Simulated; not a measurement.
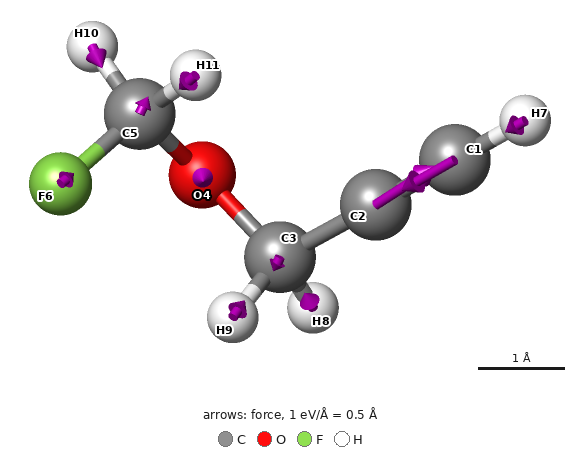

Starting geometry of C4H5FO with the computed forces as purple arrows. The picture is a ball-and-stick view, seen at a tilt.

The start comes from PBE-D4/def2-SVP.

These are results of RKS PBE0-D4/def2-TZVP, not measurements. (force threshold 0.005 eV/Å; at most 150 steps)

Is this structure relaxed? If not, where do the atoms go?

It isn't relaxed: the largest force vector, on C2, is 1.94 eV/Å. The final displacements follow the starting forces only in part (cosine between the two patterns 0.33). The energy falls by 0.070 eV in 9 accepted moves (10 points after the start). Largest force component: 1.6 eV/Å at the start, 0.0012 eV/Å at the end. The line search rejected the trial step at point 4 of the run, counted from 0. The atom that moves furthest after the best rigid fit is H7 (0.069 Å). By element the largest moves are H 0.069 Å, F 0.061 Å, C 0.050 Å, O 0.028 Å. Among the contacts that change: C1–C2 1.222 → 1.200 Å, C5–H11 1.117 → 1.096 Å, C3–H9 1.114 → 1.095 Å, C3–H8 1.109 → 1.091 Å. The run took 40 s on 4 threads of Arm Neoverse V1 (shared host).
